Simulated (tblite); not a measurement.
**C$_{4}$H$_{11}$P: saddle-point search**

System: C$_{4}$H$_{11}$P (diethylphosphine).
Method: GFN2-xTB saddle search (eigenvector following) and harmonic vibrations, gas phase (tblite 0.8.0).

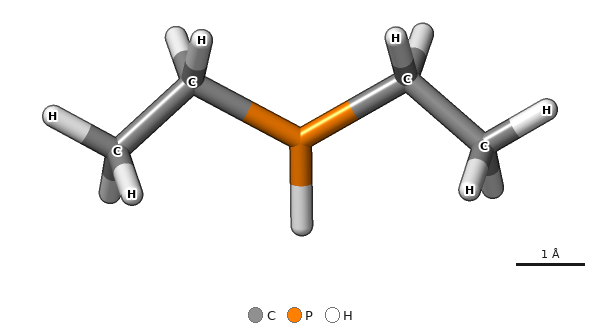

Figure 1. The input geometry (stick view, seen at a tilt). Bond lengths as drawn: C–C 1.52 Å, C–H 1.09 to 1.10 Å, C–P 1.84 Å and H–P 1.34 Å.

### Input file
```
{"job": {"xc": "GFN2-xTB", "basis": "xTB", "kind": "saddle"}, "charge": 0, "multiplicity": 1}
C     -2.712878     0.408656    -0.108701
C     -1.595411    -0.509372     0.354883
P     -0.003165    -0.027598    -0.438340
C      1.590997    -0.536380     0.333476
C      2.717586     0.362738    -0.145145
H     -2.487742     1.443280     0.138487
H     -2.838163     0.333641    -1.187114
H     -3.647805     0.126484     0.371761
H     -1.433112    -0.428593     1.433652
H     -1.837291    -1.551971     0.122439
H     -0.004311     0.663941    -1.590355
H      1.811989    -1.582929     0.097812
H      1.444550    -0.453092     1.414294
H      2.827987     0.284791    -1.224944
H      2.513426     1.401294     0.103763
H      3.653343     0.065110     0.324031
```

The first line tells a small driver script what to run in tblite; the rest is the geometry in Å.

Launched with:
```bash
OMP_NUM_THREADS=1 python <driver script> task.json out
```

### Log
```
step      E/eV     max force
  0    -451.84399   0.4838
  1    -451.86407   0.8902
  2    -451.86404   0.8839
  3    -451.85598   0.7442
  4    -451.87592   1.0513
  5    -451.89513   1.2755
  6    -451.91802   1.4898
  7    -451.94326   1.6868
  8    -451.96741   1.8464
  9    -452.01109   2.0889
 10    -452.04755   2.2561
 11    -452.08319   2.3842
 12    -452.11587   2.4858
 13    -452.15157   2.5788
 14    -452.19867   2.6724
 15    -452.24155   2.7324
 16    -452.28389   2.7531
 17    -452.32057   2.7545
 18    -452.35953   2.7403
 19    -452.43259   2.6729
 20    -452.52159   2.5431
 21    -452.62972   2.2757
 22    -452.76904   1.8123
 23    -453.00053   1.0958
 24    -453.15370   0.9765
 25    -453.27705   0.8824
 26    -453.41698   0.6265
 27    -453.52303   0.4897
 28    -453.60194   0.4174
 29    -453.65171   0.3547
 30    -453.69677   0.4316
 31    -453.71841   0.2284
 32    -453.72714   0.2913
 33    -453.73527   0.1809
 34    -453.73701   0.3363
 35    -453.74100   0.0797
 36    -453.74521   0.0579
 37    -453.74788   0.1374
 38    -453.74677   0.0466
 39    -453.74834   0.0614
 40    -453.74964   0.0658
 41    -453.75103   0.0491
 42    -453.75244   0.0928
 43    -453.75180   0.0277
 44    -453.75276   0.0342
 45    -453.75365   0.0389
 46    -453.75426   0.0159
 47    -453.75452   0.0253
 48    -453.75456   0.0014
lowest wavenumbers (cm-1): -213.8 65.3 86.2 142.7 212.9 296.5
```

### Trajectory as extended XYZ (Å, eV, eV/Å), 12 frames, from step=0 to step=48
```
16
Properties=species:S:1:pos:R:3:forces:R:3 step=0 energy=-451.84399
C    -2.7129    0.4087   -0.1087    0.0100  -0.0020   0.0050
C    -1.5954   -0.5094    0.3549    0.0220  -0.1230  -0.0720
P    -0.0032   -0.0276   -0.4383    0.0040   0.4160   0.2470
C     1.5910   -0.5364    0.3335   -0.0240  -0.1220  -0.0720
C     2.7176    0.3627   -0.1451   -0.0120  -0.0040   0.0060
H    -2.4877    1.4433    0.1385    0.0140   0.0030   0.0020
H    -2.8382    0.3336   -1.1871   -0.0100   0.0080   0.0050
H    -3.6478    0.1265    0.3718    0.0000  -0.0050  -0.0110
H    -1.4331   -0.4286    1.4337    0.0040   0.0130   0.0030
H    -1.8373   -1.5520    0.1224    0.0090  -0.0150  -0.0040
H    -0.0043    0.6639   -1.5904   -0.0030  -0.1730  -0.1060
H     1.8120   -1.5829    0.0978   -0.0080  -0.0130  -0.0030
H     1.4445   -0.4531    1.4143   -0.0030   0.0130   0.0040
H     2.8280    0.2848   -1.2249    0.0110   0.0070   0.0040
H     2.5134    1.4013    0.1038   -0.0170   0.0020   0.0040
H     3.6533    0.0651    0.3240    0.0040  -0.0050  -0.0120
16
Properties=species:S:1:pos:R:3:forces:R:3 step=4 energy=-451.87592
C    -2.7089    0.4060   -0.1068    0.0050  -0.0240  -0.0050
C    -1.5880   -0.5130    0.3505    0.0120  -0.1050  -0.0720
P    -0.0029    0.0020   -0.4326    0.0130   0.8940   0.5530
C     1.5837   -0.5407    0.3284   -0.0160  -0.1030  -0.0740
C     2.7137    0.3603   -0.1424   -0.0060  -0.0240  -0.0050
H    -2.4854    1.4401    0.1462    0.0180  -0.0220   0.0020
H    -2.8350    0.3384   -1.1855   -0.0110   0.0060  -0.0040
H    -3.6439    0.1194    0.3707    0.0020  -0.0050  -0.0020
H    -1.4187   -0.4194    1.4289   -0.0080  -0.0310  -0.0420
H    -1.8288   -1.5564    0.1288    0.0030  -0.0610  -0.0380
H    -0.0054    0.6500   -1.6117   -0.0060  -0.4100  -0.2300
H     1.8040   -1.5876    0.1020   -0.0040  -0.0610  -0.0390
H     1.4303   -0.4461    1.4091    0.0070  -0.0310  -0.0400
H     2.8243    0.2923   -1.2229    0.0110   0.0060  -0.0030
H     2.5111    1.3976    0.1151   -0.0190  -0.0230   0.0020
H     3.6500    0.0572    0.3222   -0.0020  -0.0050  -0.0020
16
Properties=species:S:1:pos:R:3:forces:R:3 step=8 energy=-451.96741
C    -2.7058    0.4052   -0.1113    0.0060  -0.0460  -0.0110
C    -1.5884   -0.5169    0.3532    0.0300  -0.1490  -0.1210
P    -0.0024    0.0424   -0.4002    0.0270   1.5690   0.9730
C     1.5853   -0.5518    0.3222   -0.0360  -0.1470  -0.1210
C     2.7102    0.3612   -0.1424   -0.0080  -0.0470  -0.0110
H    -2.4784    1.4404    0.1353    0.0270  -0.0450   0.0050
H    -2.8289    0.3318   -1.1900   -0.0190   0.0080  -0.0100
H    -3.6438    0.1266    0.3650    0.0050  -0.0100   0.0000
H    -1.4234   -0.4126    1.4326   -0.0190  -0.0650  -0.0790
H    -1.8308   -1.5602    0.1400    0.0150  -0.1060  -0.0790
H    -0.0088    0.6309   -1.6158   -0.0110  -0.7450  -0.3830
H     1.8100   -1.5950    0.0898   -0.0190  -0.1050  -0.0790
H     1.4353   -0.4620    1.4051    0.0170  -0.0630  -0.0780
H     2.8185    0.3030   -1.2236    0.0180   0.0080  -0.0100
H     2.5013    1.3956    0.1231   -0.0280  -0.0460   0.0050
H     3.6501    0.0615    0.3172   -0.0050  -0.0110   0.0000
16
Properties=species:S:1:pos:R:3:forces:R:3 step=13 energy=-452.15157
C    -2.6996    0.4083   -0.1126    0.0060  -0.0710  -0.0170
C    -1.5948   -0.5363    0.3432    0.0810  -0.1620  -0.1690
P    -0.0016    0.0928   -0.3524    0.0250   2.1940   1.3550
C     1.5894   -0.5603    0.3260   -0.0850  -0.1620  -0.1680
C     2.7044    0.3623   -0.1493   -0.0050  -0.0690  -0.0190
H    -2.4528    1.4387    0.1376    0.0310  -0.0670   0.0090
H    -2.8254    0.3428   -1.1914   -0.0300   0.0100  -0.0170
H    -3.6421    0.1462    0.3639    0.0060  -0.0190   0.0010
H    -1.4344   -0.4411    1.4255   -0.0470  -0.1030  -0.1040
H    -1.8523   -1.5735    0.1220    0.0800  -0.1240  -0.1420
H    -0.0041    0.6067   -1.6144   -0.0110  -1.1210  -0.4760
H     1.8256   -1.6031    0.1069   -0.0840  -0.1230  -0.1420
H     1.4453   -0.4568    1.4098    0.0440  -0.1060  -0.1050
H     2.8086    0.2960   -1.2305    0.0310   0.0090  -0.0130
H     2.4834    1.3972    0.1067   -0.0320  -0.0680   0.0070
H     3.6503    0.0802    0.3091   -0.0100  -0.0170   0.0000
16
Properties=species:S:1:pos:R:3:forces:R:3 step=17 energy=-452.32057
C    -2.6904    0.4120   -0.1163   -0.0010  -0.0780  -0.0200
C    -1.6022   -0.5546    0.3384    0.1320  -0.1030  -0.1680
P    -0.0016    0.1283   -0.3124    0.0250   2.3480   1.4400
C     1.5959   -0.5762    0.3228   -0.1350  -0.1040  -0.1690
C     2.6959    0.3656   -0.1549   -0.0030  -0.0790  -0.0190
H    -2.4225    1.4361    0.1407    0.0180  -0.0770   0.0060
H    -2.8121    0.3569   -1.1962   -0.0410   0.0030  -0.0170
H    -3.6405    0.1686    0.3548    0.0060  -0.0270  -0.0010
H    -1.4447   -0.4542    1.4213   -0.0790  -0.1450  -0.0940
H    -1.8822   -1.5886    0.1263    0.1860  -0.0790  -0.2140
H    -0.0043    0.5834   -1.6132   -0.0120  -1.3300  -0.4220
H     1.8524   -1.6172    0.1154   -0.1810  -0.0800  -0.2100
H     1.4556   -0.4641    1.4070    0.0740  -0.1480  -0.0970
H     2.8010    0.2996   -1.2359    0.0410   0.0030  -0.0210
H     2.4520    1.3967    0.0978   -0.0240  -0.0750   0.0060
H     3.6478    0.1076    0.3046   -0.0080  -0.0280   0.0000
16
Properties=species:S:1:pos:R:3:forces:R:3 step=21 energy=-452.62972
C    -2.7003    0.4072   -0.1220    0.0080  -0.0610  -0.0130
C    -1.6097   -0.5661    0.3219    0.1940   0.0530  -0.0870
P     0.0005    0.2129   -0.2465    0.0200   1.9470   1.1780
C     1.6019   -0.5873    0.3132   -0.1870   0.0520  -0.0850
C     2.7008    0.3586   -0.1665    0.0000  -0.0620  -0.0100
H    -2.4206    1.4239    0.1530   -0.0050  -0.0500  -0.0150
H    -2.8328    0.3773   -1.2019   -0.0110  -0.0390  -0.0030
H    -3.6504    0.1695    0.3526    0.0150  -0.0490  -0.0080
H    -1.4672   -0.4577    1.4062   -0.1110  -0.1910  -0.0200
H    -1.8983   -1.6039    0.1287    0.3520   0.0380  -0.3410
H     0.0158    0.5598   -1.6058   -0.0340  -1.3640  -0.2110
H     1.8656   -1.6326    0.1255   -0.3470   0.0370  -0.3250
H     1.4849   -0.4647    1.3990    0.0920  -0.1840  -0.0300
H     2.8276    0.2881   -1.2450    0.0200  -0.0300  -0.0060
H     2.4325    1.3874    0.0734    0.0070  -0.0530  -0.0080
H     3.6497    0.1276    0.3139   -0.0130  -0.0460  -0.0150
16
Properties=species:S:1:pos:R:3:forces:R:3 step=26 energy=-453.41698
C    -2.6993    0.3762   -0.1198    0.0110  -0.0040   0.0080
C    -1.5374   -0.5191    0.3109    0.0800   0.1540   0.1530
P    -0.0017    0.4802   -0.1035    0.0080   0.1120  -0.1580
C     1.5253   -0.5169    0.3220   -0.0670   0.1020   0.1400
C     2.6983    0.3256   -0.1782    0.0130   0.0300  -0.0220
H    -2.4280    1.4027    0.1259   -0.1770   0.0750  -0.0270
H    -2.8732    0.3233   -1.1935    0.0540  -0.0550   0.0310
H    -3.6257    0.1291    0.3947    0.0240  -0.0870  -0.0050
H    -1.4857   -0.5150    1.4090   -0.1100  -0.1300  -0.0030
H    -1.6863   -1.5633    0.0034    0.4190   0.3060  -0.2530
H     0.0385    0.4671   -1.5274   -0.0740  -0.5400   0.3090
H     1.6288   -1.5731    0.0402   -0.3580   0.2770  -0.2040
H     1.5076   -0.4756    1.4197    0.1020  -0.1370  -0.0040
H     2.8811    0.1715   -1.2428   -0.0640  -0.0290   0.1060
H     2.4429    1.3774   -0.0295    0.1740  -0.0180  -0.0270
H     3.6150    0.1100    0.3689   -0.0360  -0.0550  -0.0440
16
Properties=species:S:1:pos:R:3:forces:R:3 step=30 energy=-453.69677
C    -2.6976    0.3406   -0.1374    0.0100  -0.0270   0.1070
C    -1.4763   -0.4246    0.3812   -0.0730  -0.2290   0.0220
P     0.0054    0.6692    0.0981   -0.0440   0.0140  -0.0260
C     1.4699   -0.4510    0.3465    0.1250   0.0550  -0.1840
C     2.7063    0.2791   -0.2087   -0.2220   0.0600  -0.1480
H    -2.5626    1.4073    0.0521   -0.0810  -0.0540   0.0140
H    -2.8078    0.2029   -1.2078    0.0110   0.0120  -0.1020
H    -3.6203    0.0225    0.3473    0.0850  -0.0660  -0.0200
H    -1.5689   -0.5784    1.4663    0.0600   0.0090  -0.1700
H    -1.3861   -1.4184   -0.0965    0.0380   0.3970   0.1650
H    -0.0125    0.5583   -1.2984   -0.0020  -0.0430  -0.0440
H     1.3405   -1.4385   -0.1115   -0.0470   0.1530   0.0210
H     1.5764   -0.5960    1.4211    0.0010  -0.0310   0.1280
H     2.9626   -0.0681   -1.2108   -0.0960   0.0150   0.1090
H     2.5054    1.3553   -0.2741    0.0720  -0.1830   0.0470
H     3.5656    0.1398    0.4327    0.1630  -0.0830   0.0820
16
Properties=species:S:1:pos:R:3:forces:R:3 step=34 energy=-453.73701
C    -2.6990    0.2902   -0.1428   -0.1550   0.0830  -0.0240
C    -1.4357   -0.3481    0.4276   -0.0480  -0.0170   0.0000
P     0.0135    0.7964    0.1743    0.0140  -0.0250  -0.0480
C     1.4290   -0.4094    0.3264    0.0100   0.0170  -0.0370
C     2.7140    0.2153   -0.2354   -0.0010   0.0450  -0.0640
H    -2.7603    1.3391    0.1756   -0.0490  -0.2770  -0.0940
H    -2.6724    0.2641   -1.2381   -0.0450   0.0480   0.2560
H    -3.6027   -0.2312    0.2009    0.2870   0.1240  -0.1240
H    -1.5474   -0.4982    1.5067    0.0160  -0.0010  -0.0280
H    -1.2475   -1.3238   -0.0332   -0.0030   0.0590   0.0320
H    -0.0339    0.7488   -1.2287    0.0040  -0.0210   0.0070
H     1.1855   -1.3454   -0.1850   -0.0030   0.0500   0.0250
H     1.5461   -0.6378    1.3893   -0.0160   0.0080  -0.0020
H     3.0357   -0.2964   -1.1439   -0.0510   0.0710   0.1090
H     2.5525    1.2685   -0.4840    0.0400  -0.1310   0.0380
H     3.5226    0.1679    0.4905    0.0010  -0.0300  -0.0470
16
Properties=species:S:1:pos:R:3:forces:R:3 step=39 energy=-453.74834
C    -2.7130    0.2910   -0.1194   -0.0230   0.0170   0.0040
C    -1.4258   -0.3342    0.4061   -0.0070   0.0060  -0.0010
P     0.0150    0.8140    0.1250    0.0020   0.0010  -0.0140
C     1.4210   -0.3955    0.3171    0.0030   0.0010  -0.0050
C     2.7258    0.2058   -0.2209    0.0130   0.0060  -0.0140
H    -2.8115    1.3149    0.2419   -0.0170  -0.0590   0.0010
H    -2.7062    0.3167   -1.2085   -0.0010   0.0160   0.0360
H    -3.5830   -0.2768    0.2089    0.0380   0.0040  -0.0290
H    -1.5043   -0.4999    1.4853    0.0080   0.0110  -0.0040
H    -1.2419   -1.3012   -0.0708    0.0000   0.0100   0.0070
H    -0.0264    0.7275   -1.2752   -0.0010  -0.0120  -0.0140
H     1.1757   -1.3301   -0.1938    0.0020   0.0100   0.0100
H     1.5100   -0.6208    1.3836   -0.0080   0.0150  -0.0040
H     3.0821   -0.3474   -1.0879   -0.0200   0.0260   0.0270
H     2.5751    1.2423   -0.5266    0.0220  -0.0360   0.0260
H     3.5074    0.1936    0.5353   -0.0100  -0.0180  -0.0260
16
Properties=species:S:1:pos:R:3:forces:R:3 step=43 energy=-453.75180
C    -2.7218    0.2927   -0.0985   -0.0090   0.0060   0.0000
C    -1.4190   -0.3208    0.3987   -0.0010   0.0040   0.0000
P     0.0166    0.8263    0.0869    0.0000   0.0010  -0.0070
C     1.4141   -0.3907    0.2978    0.0020   0.0020  -0.0010
C     2.7363    0.1978   -0.2108    0.0140   0.0010  -0.0070
H    -2.8591    1.2871    0.3233   -0.0070  -0.0230   0.0030
H    -2.7097    0.3843   -1.1835   -0.0010   0.0090   0.0160
H    -3.5720   -0.3249    0.1870    0.0130   0.0000  -0.0130
H    -1.4736   -0.4865    1.4793    0.0040   0.0050  -0.0020
H    -1.2400   -1.2868   -0.0820    0.0010   0.0020   0.0010
H    -0.0315    0.7123   -1.3116    0.0000  -0.0050  -0.0060
H     1.1686   -1.3187   -0.2243    0.0000   0.0010   0.0030
H     1.4796   -0.6244    1.3640   -0.0030   0.0070  -0.0010
H     3.1468   -0.4057   -1.0177   -0.0120   0.0150   0.0200
H     2.5882    1.2080   -0.5929    0.0120  -0.0200   0.0100
H     3.4765    0.2498    0.5842   -0.0120  -0.0060  -0.0190
16
Properties=species:S:1:pos:R:3:forces:R:3 step=48 energy=-453.75456
C    -2.7348    0.2985   -0.0722    0.0010   0.0000  -0.0010
C    -1.4122   -0.3182    0.3638   -0.0010   0.0000   0.0000
P     0.0144    0.8352    0.0326    0.0000   0.0000   0.0000
C     1.4093   -0.3720    0.3071    0.0000   0.0000   0.0000
C     2.7425    0.1871   -0.2050    0.0000   0.0000   0.0000
H    -2.9038    1.2414    0.4436    0.0000   0.0000   0.0010
H    -2.7300    0.4944   -1.1430    0.0000   0.0010   0.0000
H    -3.5622   -0.3724    0.1523    0.0000  -0.0010   0.0000
H    -1.4293   -0.5126    1.4408    0.0000   0.0000  -0.0010
H    -1.2452   -1.2700   -0.1488    0.0000   0.0010   0.0010
H    -0.0143    0.6753   -1.3623    0.0000   0.0000   0.0000
H     1.1667   -1.3196   -0.1802    0.0000   0.0000   0.0000
H     1.4588   -0.5626    1.3827    0.0000   0.0000  -0.0010
H     3.1740   -0.4662   -0.9594    0.0000   0.0000   0.0000
H     2.6044    1.1696   -0.6551    0.0000  -0.0010   0.0000
H     3.4617    0.2920    0.6030    0.0000   0.0000   0.0000
```

### Key numbers

- outcome: converged
- total energy: −453.7546 eV
- point group: C1
- hardware: 1 CPU thread, shared host
- wall time: 5.4 s
- peak memory: 0.2 GiB

Hardware used: one thread of Arm Neoverse V2. The machine was shared with other jobs.
